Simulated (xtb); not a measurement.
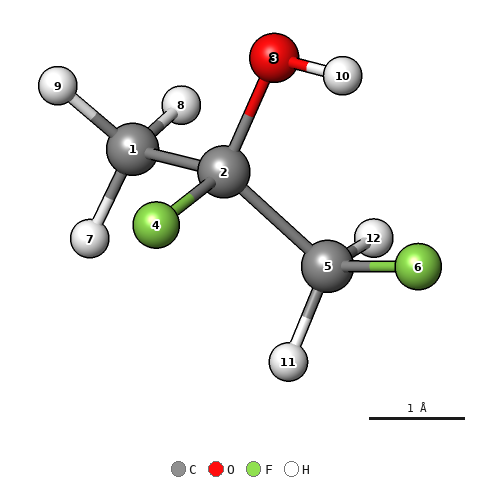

**Figure 1.** The starting structure (ball-and-stick view, seen at a tilt; atoms are numbered from 1 in the order of the input).

## Geometry relaxation of C$_{3}$H$_{6}$F$_{2}$O (part 1 of 3)

The run: geometry relaxation of C$_{3}$H$_{6}$F$_{2}$O, SMILES CC(O)(F)CF. Method and program: GFN2-xTB (xtb 6.7.1 later snapshot).

The geometry comes from this level: PBE0-D4/def2-TZVP.

**Output**
```
* xtb version 6.7.1
   ID    Z sym.   atoms
    1    6 C      1, 2, 5
    2    8 O      3
    3    9 F      4, 6
    4    1 H      7-12

           -------------------------------------------------
          |                Calculation Setup                |
           -------------------------------------------------

          program call               : xtb input.xyz --gfn 2 -o vtight -P 1
          coordinate file            : input.xyz
          omp threads                :                     1

           -------------------------------------------------
          |                 G F N 2 - x T B                 |
           -------------------------------------------------

      * Hamiltonian:
        H0-scaling (s, p, d)           1.850000    2.230000    2.230000
        zeta-weighting                 0.500000
      * Dispersion:
        s8                             2.700000
        a1                             0.520000
        a2                             5.000000
        s9                             5.000000
      * Repulsion:
        kExp                           1.500000    1.000000
        rExp                           1.000000
      * Coulomb:
        alpha                          2.000000
        third order                    shell-resolved
        anisotropic                    true
        a3                             3.000000
        a5                             4.000000
        cn-shift                       1.200000
        cn-exp                         4.000000
        max-rad                        5.000000

          ...................................................
          :                      SETUP                      :
          :.................................................:
          :  # basis functions                  30          :
          :  # atomic orbitals                  30          :
          :  # shells                           18          :
          :  # electrons                        38          :
          :  max. iterations                   250          :
          :  Hamiltonian                  GFN2-xTB          :
          :  restarted?                      false          :
          :  GBSA solvation                  false          :
          :  PC potential                    false          :
          :  electronic temp.          300.0000000     K    :
          :  accuracy                    1.0000000          :
          :  -> integral cutoff          0.2500000E+02      :
          :  -> integral neglect         0.1000000E-07      :
          :  -> SCF convergence          0.1000000E-05 Eh   :
          :  -> wf. convergence          0.1000000E-03 e    :
          :  Broyden damping             0.4000000          :
          :  net charge                          0          :
          :  unpaired electrons                  0          :
          ...................................................

 iter      E             dE          RMSdq      gap      omega  full diag
   1    -23.1309028 -0.231309E+02  0.405E+00   12.32       0.0  T
   2    -23.1699933 -0.390905E-01  0.219E+00   11.92       1.0  T
   3    -23.1711898 -0.119645E-02  0.981E-01   12.02       1.0  T
   4    -23.1720495 -0.859717E-03  0.158E-01   12.01       1.0  T
   5    -23.1721118 -0.623769E-04  0.717E-02   12.01       1.0  T
   6    -23.1721143 -0.240474E-05  0.176E-02   12.02       1.6  T
   7    -23.1721145 -0.294539E-06  0.620E-03   12.02       4.7  T
   8    -23.1721146 -0.465500E-07  0.155E-03   12.02      18.7  T
   9    -23.1721146 -0.153525E-08  0.385E-04   12.02      74.9  T
  10    -23.1721146 -0.532388E-09  0.124E-04   12.02     233.6  T

   *** convergence criteria satisfied after 10 iterations ***

         #    Occupation            Energy/Eh            Energy/eV
      -------------------------------------------------------------
         1        2.0000           -0.8305542             -22.6005
       ...           ...                  ...                  ...
        13        2.0000           -0.5090296             -13.8514
        14        2.0000           -0.4989484             -13.5771
        15        2.0000           -0.4962826             -13.5045
        16        2.0000           -0.4807663             -13.0823
        17        2.0000           -0.4785641             -13.0224
        18        2.0000           -0.4722965             -12.8518
        19        2.0000           -0.4512945             -12.2803 (HOMO)
        20                         -0.0096558              -0.2627 (LUMO)
        21                          0.0091024               0.2477
        22                          0.0580589               1.5799
        23                          0.0752765               2.0484
        24                          0.1119686               3.0468
       ...                                ...                  ...
        30                          0.2559034               6.9635
      -------------------------------------------------------------
                  HL-Gap            0.4416387 Eh           12.0176 eV
             Fermi-level           -0.2304752 Eh           -6.2715 eV

 SCC (total)                   0 d,  0 h,  0 min,  0.007 sec
 SCC setup                      ...        0 min,  0.000 sec (  1.393%)
 Dispersion                     ...        0 min,  0.000 sec (  0.932%)
 classical contributions        ...        0 min,  0.000 sec (  0.175%)
 integral evaluation            ...        0 min,  0.001 sec ( 12.744%)
 iterations                     ...        0 min,  0.004 sec ( 51.140%)
 molecular gradient             ...        0 min,  0.002 sec ( 31.444%)
 printout                       ...        0 min,  0.000 sec (  1.967%)

         :::::::::::::::::::::::::::::::::::::::::::::::::::::
         ::                     SUMMARY                     ::
         :::::::::::::::::::::::::::::::::::::::::::::::::::::
         :: total energy             -23.018300845833 Eh    ::
         :: gradient norm              0.021600590351 Eh/a0 ::
         :: HOMO-LUMO gap             12.017599892404 eV    ::
         ::.................................................::
         :: SCC energy               -23.172109994953 Eh    ::
         :: -> isotropic ES            0.053671920994 Eh    ::
         :: -> anisotropic ES          0.001075779267 Eh    ::
         :: -> anisotropic XC         -0.008412131414 Eh    ::
         :: -> dispersion             -0.005581976951 Eh    ::
         :: repulsion energy           0.153809149121 Eh    ::
         :: add. restraining           0.000000000000 Eh    ::
         :: total charge               0.000000000000 e     ::
         :::::::::::::::::::::::::::::::::::::::::::::::::::::

      -----------------------------------------------------------
     |                   =====================                   |
     |                        A N C O P T                        |
     |                   =====================                   |
     |               Approximate Normal Coordinate               |
     |                Rational Function Optimizer                |
      -----------------------------------------------------------

          ...................................................
          :                      SETUP                      :
          :.................................................:
          :   optimization level         verytight          :
          :   max. optcycles                   240          :
          :   ANC micro-cycles                  20          :
          :   degrees of freedom                30          :
          :.................................................:
          :   RF solver                   davidson          :
          :   write xtbopt.log                true          :
          :   linear?                        false          :
          :   energy convergence         0.1000000E-06 Eh   :
          :   grad. convergence          0.2000000E-03 Eh/α :
          :   maximum RF displ.          1.0000000          :
          :   Hlow (freq-cutoff)         0.1000000E-01      :
          :   Hmax (freq-cutoff)         5.0000000          :
          :   S6 in model hess.         20.0000000          :
          ...................................................

generating ANC from exact Hessian ...
Using Lindh-Hessian (1995)
 Shifting diagonal of input Hessian by    0.0000000000000000
 Lowest  eigenvalues of input Hessian
    0.000000    0.000000    0.000000    0.000000    0.000000    0.000000
    0.012121    0.013082    0.013764    0.023284    0.032511    0.051609
    0.059385    0.064489    0.065813    0.075016    0.095314    0.104769
 Highest eigenvalues
    1.142142    1.233545    1.320150    1.423245    1.490319    1.637313

........................................................................
.............................. CYCLE    1 ..............................
........................................................................

 iter      E             dE          RMSdq      gap      omega  full diag
   1    -23.1721146 -0.231721E+02  0.276E-05   12.02       0.0  T
   2    -23.1721146 -0.408562E-12  0.163E-05   12.02    1766.3  T
   3    -23.1721146 -0.127898E-12  0.294E-06   12.02    9819.5  T
     SCC iter.                  ...        0 min,  0.001 sec
     gradient                   ...        0 min,  0.002 sec
 * total energy  :   -23.0183008 Eh     change       -0.1855938E-10 Eh
   gradient norm :     0.0216008 Eh/α   predicted     0.0000000E+00 (-100.00%)
   displ. norm   :     0.1386960 α      lambda       -0.1210032E-02
   maximum displ.:     0.0908727 α      in ANC's #4, #7, #3, ...

........................................................................
.............................. CYCLE    2 ..............................
........................................................................

 iter      E             dE          RMSdq      gap      omega  full diag
   1    -23.1713033 -0.231713E+02  0.108E-01   12.05       0.0  T
   2    -23.1713059 -0.259208E-05  0.656E-02   12.06       1.0  T
   3    -23.1713059  0.262382E-09  0.787E-03   12.06       3.7  T
   4    -23.1713064 -0.507987E-06  0.294E-03   12.06       9.8  T
   5    -23.1713064 -0.137234E-07  0.121E-03   12.06      23.9  T
   6    -23.1713064 -0.825864E-09  0.433E-04   12.06      66.7  T
   7    -23.1713064 -0.176232E-09  0.820E-05   12.06     351.8  T
     SCC iter.                  ...        0 min,  0.002 sec
     gradient                   ...        0 min,  0.002 sec
 * total energy  :   -23.0190590 Eh     change       -0.7581571E-03 Eh
   gradient norm :     0.0098466 Eh/α   predicted    -0.6166520E-03 ( -18.66%)
   displ. norm   :     0.0815740 α      lambda       -0.2380573E-03
   maximum displ.:     0.0429679 α      in ANC's #2, #4, #1, ...

........................................................................
.............................. CYCLE    3 ..............................
........................................................................

 iter      E             dE          RMSdq      gap      omega  full diag
   1    -23.1709492 -0.231709E+02  0.544E-02   12.04       0.0  T
   2    -23.1709499 -0.679191E-06  0.333E-02   12.04       1.0  T
   3    -23.1709500 -0.626990E-07  0.383E-03   12.04       7.5  T
   4    -23.1709501 -0.758866E-07  0.149E-03   12.04      19.4  T
   5    -23.1709501 -0.636051E-08  0.527E-04   12.04      54.8  T
   6    -23.1709501 -0.169891E-09  0.184E-04   12.04     156.8  T
     SCC iter.                  ...        0 min,  0.002 sec
     gradient                   ...        0 min,  0.002 sec
 * total energy  :   -23.0192058 Eh     change       -0.1468148E-03 Eh
   gradient norm :     0.0041219 Eh/α   predicted    -0.1198221E-03 ( -18.39%)
   displ. norm   :     0.0540113 α      lambda       -0.5271535E-04
   maximum displ.:     0.0363447 α      in ANC's #1, #2, #4, ...

........................................................................
.............................. CYCLE    4 ..............................
........................................................................

 iter      E             dE          RMSdq      gap      omega  full diag
   1    -23.1710943 -0.231711E+02  0.400E-02   12.03       0.0  T
   2    -23.1710945 -0.262966E-06  0.243E-02   12.03       1.2  T
   3    -23.1710946 -0.373339E-07  0.215E-03   12.03      13.4  T
   4    -23.1710946 -0.120462E-07  0.683E-04   12.03      42.3  T
   5    -23.1710946 -0.230987E-08  0.274E-04   12.03     105.5  T
     SCC iter.                  ...        0 min,  0.001 sec
     gradient                   ...        0 min,  0.002 sec
 * total energy  :   -23.0192427 Eh     change       -0.3691244E-04 Eh
   gradient norm :     0.0025603 Eh/α   predicted    -0.2643552E-04 ( -28.38%)
   displ. norm   :     0.0546781 α      lambda       -0.2932473E-04
   maximum displ.:     0.0429917 α      in ANC's #1, #2, #4, ...

........................................................................
.............................. CYCLE    5 ..............................
........................................................................

 iter      E             dE          RMSdq      gap      omega  full diag
   1    -23.1713885 -0.231714E+02  0.432E-02   12.02       0.0  T
   2    -23.1713888 -0.219157E-06  0.263E-02   12.02       1.1  T
   3    -23.1713888 -0.141550E-07  0.222E-03   12.02      13.0  T
   4    -23.1713888 -0.264524E-07  0.785E-04   12.02      36.8  T
   5    -23.1713888 -0.254235E-08  0.242E-04   12.02     119.1  T
     SCC iter.                  ...        0 min,  0.001 sec
     gradient                   ...        0 min,  0.002 sec
 * total energy  :   -23.0192617 Eh     change       -0.1900644E-04 Eh
   gradient norm :     0.0016306 Eh/α   predicted    -0.1470591E-04 ( -22.63%)
   displ. norm   :     0.0457848 α      lambda       -0.8147548E-05
   maximum displ.:     0.0388628 α      in ANC's #1, #2, #4, ...

........................................................................
.............................. CYCLE    6 ..............................
........................................................................
```

The xtb run behind this (12 atoms in its input) took 0.1 s on one thread of Arm Neoverse N1. Command: `xtb input.xyz --gfn 2 -o vtight -P 1 > out.txt 2> xtb.err`. The host was shared with other jobs, which can slow a run.
